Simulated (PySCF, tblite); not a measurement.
# F₂GeH₄O, an adsorbate on a surface model (Ge site with back bonds [H], [H], [H]): NMR shifts, interaction energy, infrared bands, spin-spin couplings and electronic excitations, part 2 of 3

tblite 0.8.0 and PySCF 2.14.0. Atoms count from 0, parts from 1.

### Step 5. Interaction energy: wB97M-D3(BJ)/def2-TZVPD

The job: settings as JSON, then the geometry in Å.

```
{"job": {"kind": "inter", "xc": "wB97M-D3(BJ)", "basis": "def2-TZVPD", "pairs": false}, "charge": 0, "multiplicity": 1, "parts": [{"atoms": "0-5", "charge": 0, "multiplicity": 1}, {"atoms": "6-7", "charge": 0, "multiplicity": 1}]}
Ge    -0.484042    -0.104728     0.030857
O      1.228294     0.275695    -0.344513
H     -0.989819    -1.212061    -0.913107
H     -1.213538     1.219749    -0.209137
H     -0.604253    -0.563823     1.496429
H      1.835106    -0.458420    -0.219865
F      2.745003     3.085852     0.396829
F      3.728359     2.132732     0.538968
```

With the program's defaults for keys left out, this is: wB97M-D3(BJ)/def2-TZVPD interaction energy, counterpoise and uncorrected, gas phase.

The program printed:

```text
part 1, own basis, geometry of the cluster
coarse grid: 22488 points
cycle   1  E = -2154.5902449811  dE = -6.614e-01  |g| = 8.994e-01  |ddm| = 1.847e+00
cycle   2  E = -2154.5372190544  dE =  5.303e-02  |g| = 1.104e+00  |ddm| = 1.024e+00
cycle   3  E = -2154.7043091925  dE = -1.671e-01  |g| = 6.719e-02  |ddm| = 5.238e-01
cycle   4  E = -2154.7048798483  dE = -5.707e-04  |g| = 3.557e-02  |ddm| = 5.472e-02
cycle   5  E = -2154.7050312047  dE = -1.514e-04  |g| = 3.588e-03  |ddm| = 2.039e-02
cycle   6  E = -2154.7050353909  dE = -4.186e-06  |g| = 5.659e-04  |ddm| = 5.947e-03
final grid: 45736 points
cycle   7  E = -2154.7049706153  dE = -1.838e-07  |g| = 3.509e-04  |ddm| = 1.705e-03
cycle   8  E = -2154.7049706251  dE = -9.741e-09  |g| = 3.720e-04  |ddm| = 5.284e-04
cycle   9  E = -2154.7049706468  dE = -2.171e-08  |g| = 4.246e-05  |ddm| = 1.668e-04
cycle  10  E = -2154.7049706476  dE = -8.044e-10  |g| = 2.323e-05  |ddm| = 8.111e-05
converged SCF energy = -2154.7049706476

part 2, own basis, geometry of the cluster
coarse grid: 10600 points
cycle   1  E = -199.6112509006  dE =  1.374e-02  |g| = 3.463e-01  |ddm| = 1.052e+00
cycle   2  E = -199.6264040183  dE = -1.515e-02  |g| = 1.649e-01  |ddm| = 1.846e-01
cycle   3  E = -199.6293682855  dE = -2.964e-03  |g| = 2.221e-02  |ddm| = 5.442e-02
cycle   4  E = -199.6294300355  dE = -6.175e-05  |g| = 8.612e-03  |ddm| = 1.163e-02
cycle   5  E = -199.6294409191  dE = -1.088e-05  |g| = 7.497e-04  |ddm| = 4.115e-03
cycle   6  E = -199.6294410573  dE = -1.382e-07  |g| = 3.047e-05  |ddm| = 6.348e-04
final grid: 23208 points
cycle   7  E = -199.6294273861  dE = -5.157e-09  |g| = 2.358e-05  |ddm| = 2.048e-04
cycle   8  E = -199.6294273863  dE = -1.440e-10  |g| = 7.226e-06  |ddm| = 2.674e-05
converged SCF energy = -199.6294273863

part 1, own basis, relaxed alone
coarse grid: 22488 points
cycle   1  E = -2154.5901737492  dE = -6.618e-01  |g| = 8.995e-01  |ddm| = 1.847e+00
cycle   2  E = -2154.5369517170  dE =  5.322e-02  |g| = 1.105e+00  |ddm| = 1.025e+00
cycle   3  E = -2154.7043148619  dE = -1.674e-01  |g| = 6.730e-02  |ddm| = 5.245e-01
cycle   4  E = -2154.7048874546  dE = -5.726e-04  |g| = 3.558e-02  |ddm| = 5.471e-02
cycle   5  E = -2154.7050389420  dE = -1.515e-04  |g| = 3.597e-03  |ddm| = 2.039e-02
cycle   6  E = -2154.7050431413  dE = -4.199e-06  |g| = 5.664e-04  |ddm| = 5.923e-03
final grid: 45736 points
cycle   7  E = -2154.7049648783  dE = -1.785e-07  |g| = 3.526e-04  |ddm| = 1.945e-03
cycle   8  E = -2154.7049648872  dE = -8.897e-09  |g| = 3.774e-04  |ddm| = 5.498e-04
cycle   9  E = -2154.7049649095  dE = -2.234e-08  |g| = 4.144e-05  |ddm| = 1.683e-04
cycle  10  E = -2154.7049649103  dE = -7.894e-10  |g| = 2.301e-05  |ddm| = 8.291e-05
converged SCF energy = -2154.7049649103

part 2, own basis, relaxed alone
coarse grid: 10600 points
cycle   1  E = -199.6113005362  dE =  1.195e-02  |g| = 3.458e-01  |ddm| = 1.052e+00
cycle   2  E = -199.6264069875  dE = -1.511e-02  |g| = 1.647e-01  |ddm| = 1.842e-01
cycle   3  E = -199.6293651244  dE = -2.958e-03  |g| = 2.217e-02  |ddm| = 5.435e-02
cycle   4  E = -199.6294267053  dE = -6.158e-05  |g| = 8.600e-03  |ddm| = 1.161e-02
cycle   5  E = -199.6294375553  dE = -1.085e-05  |g| = 7.501e-04  |ddm| = 4.105e-03
cycle   6  E = -199.6294376936  dE = -1.383e-07  |g| = 3.049e-05  |ddm| = 6.348e-04
final grid: 23208 points
cycle   7  E = -199.6294280532  dE = -2.177e-09  |g| = 2.058e-05  |ddm| = 1.253e-04
cycle   8  E = -199.6294280533  dE = -7.032e-11  |g| = 1.072e-05  |ddm| = 1.685e-05
converged SCF energy = -199.6294280533

cluster
final grid: 68944 points
cycle   1  E = -2354.3342291292  dE = -1.877e-04  |g| = 7.264e-03  |ddm| = 1.348e-01
cycle   2  E = -2354.3342314677  dE = -2.339e-06  |g| = 7.503e-03  |ddm| = 1.761e-02
cycle   3  E = -2354.3342391711  dE = -7.703e-06  |g| = 1.739e-03  |ddm| = 3.351e-03
cycle   4  E = -2354.3342396046  dE = -4.336e-07  |g| = 5.173e-04  |ddm| = 1.457e-03
cycle   5  E = -2354.3342396521  dE = -4.752e-08  |g| = 2.310e-04  |ddm| = 6.665e-04
cycle   6  E = -2354.3342396631  dE = -1.095e-08  |g| = 6.207e-05  |ddm| = 2.341e-04
cycle   7  E = -2354.3342396645  dE = -1.383e-09  |g| = 2.349e-05  |ddm| = 6.097e-05
cycle   8  E = -2354.3342396652  dE = -7.331e-10  |g| = 1.105e-05  |ddm| = 6.471e-05
converged SCF energy = -2354.3342396652

part 1 in the basis of the cluster
final grid: 68944 points
cycle   1  E = -2154.7050235153  dE = -5.324e-05  |g| = 1.198e-03  |ddm| = 1.100e-01
cycle   2  E = -2154.7050243332  dE = -8.179e-07  |g| = 2.181e-04  |ddm| = 1.297e-02
cycle   3  E = -2154.7050243600  dE = -2.673e-08  |g| = 1.399e-04  |ddm| = 2.286e-03
cycle   4  E = -2154.7050243622  dE = -2.216e-09  |g| = 2.125e-05  |ddm| = 1.418e-04
cycle   5  E = -2154.7050243623  dE = -1.323e-10  |g| = 1.165e-05  |ddm| = 7.675e-05
converged SCF energy = -2154.7050243623

part 2 in the basis of the cluster
final grid: 68944 points
cycle   1  E = -199.6294617881  dE = -3.421e-05  |g| = 8.568e-04  |ddm| = 6.202e-02
cycle   2  E = -199.6294620504  dE = -2.623e-07  |g| = 9.852e-05  |ddm| = 6.176e-03
cycle   3  E = -199.6294620549  dE = -4.530e-09  |g| = 1.902e-05  |ddm| = 7.889e-04
cycle   4  E = -199.6294620549  dE = -3.206e-11  |g| = 1.613e-05  |ddm| = 2.839e-05
converged SCF energy = -199.6294620549

Interaction energy (kcal/mol)
  counterpoise       -0.167
  uncorrected        -0.223
  dispersion part    -0.322
  deformation        -0.002
  binding            -0.170

Decomposition of the uncorrected value (kcal/mol)
  electrostatic      -0.228
  Pauli               0.451
  orbital            -0.124
  dispersion         -0.322

Charge of each part in the cluster: -0.000 0.000
```

Wall time 43 s (1 thread of Arm Neoverse V1, shared host); peak memory 0.67 GiB.

Contacts at this geometry (a selection, picked against the atoms' radii; other short pairs can be missing):

| atoms | distance (Å) | kind (by distance and angle) | angle (°) |
| --- | --- | --- | --- |
| O1···F7 | 3.24 | beyond van der Waals contact | – |

The decomposition goes in steps from the parts' own densities: electrostatics between them unchanged, then the rise on making their orbitals orthogonal (called Pauli here; it holds the exchange-correlation between the parts too, so it can be small or negative at long range), then orbital relaxation, then the dispersion term. Charges of the parts share the cluster's density out in proportion to the parts' own densities.

The SCF energies in the log hold no dispersion term; the tabulated energies do.

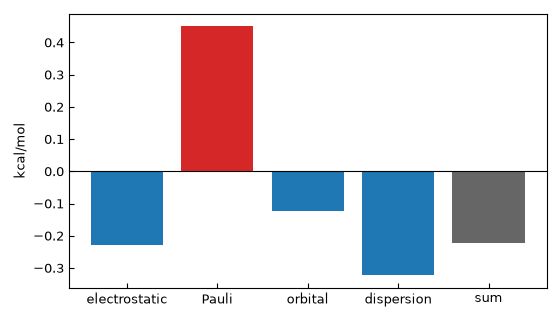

The terms of the uncorrected interaction energy.

The parts:

| part | SMILES | deformation (kcal/mol) | HOMO alone (eV) | charge in the cluster (e) |
| --- | --- | --- | --- | --- |
| 1 | [OH][GeH3] | 0.00 | -10.90 | 0.000 |
| 2 | FF | 0.00 | -14.36 | 0.000 |

### Step 6. Counterpoise and decomposition: PBE0-D3(BJ)/def2-TZVPD

The job: settings as JSON, then the geometry in Å.

```
{"job": {"kind": "inter", "xc": "PBE0", "basis": "def2-TZVPD", "disp": "d3bj"}, "charge": 0, "multiplicity": 1, "parts": [{"atoms": "0-5", "charge": 0, "multiplicity": 1}, {"atoms": "6-7", "charge": 0, "multiplicity": 1}]}
Ge    -0.484042    -0.104728     0.030857
O      1.228294     0.275695    -0.344513
H     -0.989819    -1.212061    -0.913107
H     -1.213538     1.219749    -0.209137
H     -0.604253    -0.563823     1.496429
H      1.835106    -0.458420    -0.219865
F      2.745003     3.085852     0.396829
F      3.728359     2.132732     0.538968
```

With the program's defaults for keys left out, this is: PBE0-D3(BJ)/def2-TZVPD interaction energy, counterpoise and uncorrected, gas phase.

The program printed:

```text
part 1, own basis, geometry of the cluster
coarse grid: 22488 points
cycle   1  E = -2154.1995246169  dE = -5.688e-01  |g| = 9.745e-01  |ddm| = 1.831e+00
cycle   2  E = -2153.8651105470  dE =  3.344e-01  |g| = 1.657e+00  |ddm| = 1.302e+00
cycle   3  E = -2154.3210192886  dE = -4.559e-01  |g| = 2.079e-01  |ddm| = 8.733e-01
cycle   4  E = -2154.3275510697  dE = -6.532e-03  |g| = 4.910e-02  |ddm| = 1.347e-01
cycle   5  E = -2154.3277585923  dE = -2.075e-04  |g| = 6.955e-03  |ddm| = 2.818e-02
cycle   6  E = -2154.3277694119  dE = -1.082e-05  |g| = 1.358e-03  |ddm| = 5.741e-03
cycle   7  E = -2154.3277697962  dE = -3.843e-07  |g| = 1.789e-04  |ddm| = 1.085e-03
final grid: 45736 points
cycle   8  E = -2154.3277713660  dE = -1.861e-08  |g| = 2.164e-04  |ddm| = 1.299e-03
cycle   9  E = -2154.3277713572  dE =  8.865e-09  |g| = 3.284e-04  |ddm| = 3.071e-04
cycle  10  E = -2154.3277713747  dE = -1.751e-08  |g| = 4.055e-05  |ddm| = 1.709e-04
cycle  11  E = -2154.3277713750  dE = -2.892e-10  |g| = 1.025e-05  |ddm| = 2.843e-05
converged SCF energy = -2154.3277713750

part 2, own basis, geometry of the cluster
coarse grid: 2176 points
cycle   1  E = -199.3948137147  dE =  9.336e-02  |g| = 2.768e-01  |ddm| = 1.052e+00
cycle   2  E = -199.4013623057  dE = -6.549e-03  |g| = 1.375e-01  |ddm| = 1.365e-01
cycle   3  E = -199.4036820010  dE = -2.320e-03  |g| = 2.289e-02  |ddm| = 5.063e-02
cycle   4  E = -199.4037449073  dE = -6.291e-05  |g| = 8.087e-03  |ddm| = 1.133e-02
cycle   5  E = -199.4037531281  dE = -8.221e-06  |g| = 1.822e-04  |ddm| = 3.284e-03
final grid: 23208 points
cycle   6  E = -199.4096430296  dE = -7.991e-06  |g| = 1.273e-03  |ddm| = 8.825e-03
cycle   7  E = -199.4096430813  dE = -5.172e-08  |g| = 1.042e-03  |ddm| = 9.105e-04
cycle   8  E = -199.4096432201  dE = -1.388e-07  |g| = 7.288e-05  |ddm| = 4.289e-04
cycle   9  E = -199.4096432207  dE = -6.874e-10  |g| = 1.914e-05  |ddm| = 3.143e-05
converged SCF energy = -199.4096432207

part 1, own basis, relaxed alone
coarse grid: 22488 points
cycle   1  E = -2154.1995124322  dE = -5.692e-01  |g| = 9.744e-01  |ddm| = 1.831e+00
cycle   2  E = -2153.8645543411  dE =  3.350e-01  |g| = 1.657e+00  |ddm| = 1.304e+00
cycle   3  E = -2154.3210131036  dE = -4.565e-01  |g| = 2.081e-01  |ddm| = 8.753e-01
cycle   4  E = -2154.3275545655  dE = -6.541e-03  |g| = 4.912e-02  |ddm| = 1.349e-01
cycle   5  E = -2154.3277623881  dE = -2.078e-04  |g| = 6.961e-03  |ddm| = 2.819e-02
cycle   6  E = -2154.3277732251  dE = -1.084e-05  |g| = 1.359e-03  |ddm| = 5.739e-03
cycle   7  E = -2154.3277736098  dE = -3.847e-07  |g| = 1.786e-04  |ddm| = 1.086e-03
final grid: 45736 points
cycle   8  E = -2154.3277702857  dE = -2.062e-08  |g| = 1.933e-04  |ddm| = 1.131e-03
cycle   9  E = -2154.3277702797  dE =  6.010e-09  |g| = 2.853e-04  |ddm| = 2.740e-04
cycle  10  E = -2154.3277702926  dE = -1.290e-08  |g| = 3.777e-05  |ddm| = 1.515e-04
cycle  11  E = -2154.3277702929  dE = -2.456e-10  |g| = 1.029e-05  |ddm| = 2.644e-05
converged SCF energy = -2154.3277702929

part 2, own basis, relaxed alone
coarse grid: 2176 points
cycle   1  E = -199.3949429246  dE =  9.181e-02  |g| = 2.764e-01  |ddm| = 1.051e+00
cycle   2  E = -199.4014727097  dE = -6.530e-03  |g| = 1.374e-01  |ddm| = 1.363e-01
cycle   3  E = -199.4037880659  dE = -2.315e-03  |g| = 2.290e-02  |ddm| = 5.059e-02
cycle   4  E = -199.4038510808  dE = -6.301e-05  |g| = 8.080e-03  |ddm| = 1.132e-02
cycle   5  E = -199.4038592865  dE = -8.206e-06  |g| = 1.816e-04  |ddm| = 3.279e-03
final grid: 23208 points
cycle   6  E = -199.4096322276  dE = -7.817e-06  |g| = 1.272e-03  |ddm| = 8.094e-03
cycle   7  E = -199.4096322816  dE = -5.400e-08  |g| = 1.037e-03  |ddm| = 8.887e-04
cycle   8  E = -199.4096324188  dE = -1.372e-07  |g| = 7.523e-05  |ddm| = 4.284e-04
cycle   9  E = -199.4096324195  dE = -7.274e-10  |g| = 1.989e-05  |ddm| = 3.200e-05
converged SCF energy = -199.4096324195

cluster
final grid: 68944 points
cycle   1  E = -2353.7374825818  dE = -2.015e-04  |g| = 9.539e-03  |ddm| = 1.507e-01
cycle   2  E = -2353.7374571085  dE =  2.547e-05  |g| = 1.619e-02  |ddm| = 1.195e-02
cycle   3  E = -2353.7374963403  dE = -3.923e-05  |g| = 2.858e-03  |ddm| = 6.817e-03
cycle   4  E = -2353.7374973604  dE = -1.020e-06  |g| = 8.540e-04  |ddm| = 1.223e-03
cycle   5  E = -2353.7374974707  dE = -1.103e-07  |g| = 2.078e-04  |ddm| = 4.375e-04
cycle   6  E = -2353.7374974775  dE = -6.810e-09  |g| = 5.552e-05  |ddm| = 1.211e-04
cycle   7  E = -2353.7374974780  dE = -4.407e-10  |g| = 8.645e-06  |ddm| = 3.352e-05
converged SCF energy = -2353.7374974780

part 1 in the basis of the cluster
final grid: 68944 points
cycle   1  E = -2154.3278285765  dE = -5.764e-05  |g| = 4.504e-04  |ddm| = 1.228e-01
cycle   2  E = -2154.3278286755  dE = -9.897e-08  |g| = 1.793e-04  |ddm| = 4.789e-03
cycle   3  E = -2154.3278286736  dE =  1.804e-09  |g| = 2.066e-04  |ddm| = 3.053e-04
cycle   4  E = -2154.3278286809  dE = -7.281e-09  |g| = 2.847e-05  |ddm| = 1.173e-04
cycle   5  E = -2154.3278286810  dE = -9.368e-11  |g| = 4.482e-06  |ddm| = 1.716e-05
converged SCF energy = -2154.3278286810

part 2 in the basis of the cluster
final grid: 68944 points
cycle   1  E = -199.4096863430  dE = -4.290e-05  |g| = 3.167e-04  |ddm| = 6.747e-02
cycle   2  E = -199.4096863737  dE = -3.074e-08  |g| = 5.344e-05  |ddm| = 2.180e-03
cycle   3  E = -199.4096863737  dE =  9.663e-12  |g| = 5.666e-05  |ddm| = 9.422e-05
cycle   4  E = -199.4096863741  dE = -3.801e-10  |g| = 2.092e-05  |ddm| = 2.517e-05
converged SCF energy = -199.4096863741

Interaction energy (kcal/mol)
  counterpoise       -0.282
  uncorrected        -0.345
  dispersion part    -0.293
  deformation        -0.007
  binding            -0.289

Decomposition of the uncorrected value (kcal/mol)
  electrostatic      -0.171
  Pauli               0.255
  orbital            -0.136
  dispersion         -0.293

Charge of each part in the cluster: 0.000 -0.000
```

Wall time 21 s (1 thread of Arm Neoverse V1, shared host); peak memory 0.67 GiB.

Counterpoise interaction energy: -0.28 kcal/mol.

### Step 7. Harmonic vibrations: PBE0-D3(BJ)/def2-SVPD

The job: settings as JSON, then the geometry in Å.

```
{"job": {"kind": "irdft", "xc": "PBE0", "basis": "def2-SVPD", "disp": "d3bj", "grid": 2}, "charge": 0, "multiplicity": 1, "parts": [{"atoms": "0-5", "charge": 0, "multiplicity": 1}, {"atoms": "6-7", "charge": 0, "multiplicity": 1}]}
Ge    -0.484042    -0.104728     0.030857
O      1.228294     0.275695    -0.344513
H     -0.989819    -1.212061    -0.913107
H     -1.213538     1.219749    -0.209137
H     -0.604253    -0.563823     1.496429
H      1.835106    -0.458420    -0.219865
F      2.745003     3.085852     0.396829
F      3.728359     2.132732     0.538968
```

Method: PBE0-D3(BJ)/def2-SVPD harmonic vibrations by differences of gradients, gas phase.

The program printed:

```text
coarse grid: 33088 points
cycle   1  E = -2353.0395752866  dE = -5.141e-01  |g| = 8.109e-01  |ddm| = 2.776e+00
cycle   2  E = -2352.7727041034  dE =  2.669e-01  |g| = 1.400e+00  |ddm| = 1.613e+00
cycle   3  E = -2353.1480971242  dE = -3.754e-01  |g| = 1.521e-01  |ddm| = 1.137e+00
cycle   4  E = -2353.1520514127  dE = -3.954e-03  |g| = 4.356e-02  |ddm| = 1.571e-01
cycle   5  E = -2353.1522486589  dE = -1.972e-04  |g| = 8.904e-03  |ddm| = 3.192e-02
cycle   6  E = -2353.1522575457  dE = -8.887e-06  |g| = 3.110e-03  |ddm| = 7.934e-03
final grid: 68944 points
cycle   7  E = -2353.1522729178  dE =  5.225e-06  |g| = 6.460e-03  |ddm| = 5.019e-03
cycle   8  E = -2353.1522474257  dE =  2.549e-05  |g| = 1.405e-02  |ddm| = 1.035e-02
cycle   9  E = -2353.1522797383  dE = -3.231e-05  |g| = 4.537e-04  |ddm| = 7.057e-03
cycle  10  E = -2353.1522797704  dE = -3.209e-08  |g| = 9.039e-05  |ddm| = 3.456e-04
cycle  11  E = -2353.1522797719  dE = -1.506e-09  |g| = 7.596e-06  |ddm| = 6.827e-05
cycle  12  E = -2353.1522797719  dE =  1.637e-11  |g| = 2.772e-06  |ddm| = 7.816e-06
converged SCF energy = -2353.1522797719

mode    cm-1     km/mol
  1      19.9      1.54
  2      34.3      8.49
  3      41.7      1.60
  4      52.6      0.78
  5      67.8      0.04
  6     162.8     92.90
  7     612.1     35.87
  8     627.1     45.05
  9     688.0    122.25
 10     863.6     69.39
 11     871.3     47.11
 12     884.1     53.87
 13     915.3     95.92
 14    1074.8      0.01
 15    2149.2    144.01
 16    2150.1     76.12
 17    2199.5     83.58
 18    3931.1     76.60
```

Wall time 7.7 min (1 thread of Arm Neoverse V1, shared host); peak memory 0.67 GiB.

The strongest bands and the atoms that carry them:

| cm⁻¹ | km/mol | atoms |
| --- | --- | --- |
| 163 | 92.9 | H5 80 % |
| 688 | 122.2 | O1 78 %, Ge0 20 % |
| 915 | 95.9 | H5 81 % |
| 2149 | 144.0 | H2 54 %, H4 44 % |
| 2200 | 83.6 | H3 98 % |
| 3931 | 76.6 | H5 94 % |

Strongest bands of the parts alone (cm⁻¹, km/mol): part 1: 174 (94), 687 (120), 2151 (144); part 2: 1072 (0).

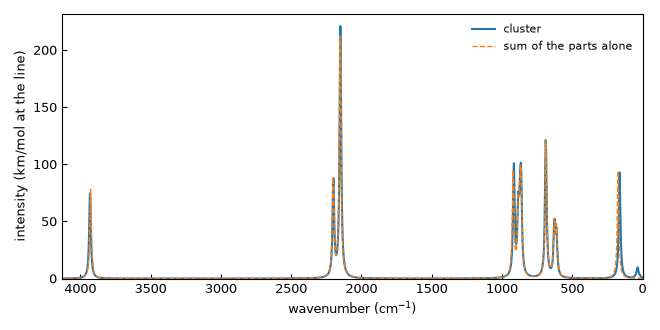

Infrared spectrum, unscaled, lines 14 cm⁻¹ wide, with the parts alone dashed.

On forming the cluster at 298.15 K and 1 atm (harmonic, kcal/mol): zero-point energy +0.29, all enthalpy terms beyond the electronic energy +0.90, −TΔS +6.41.

(Part 2 of 3 ends here.)
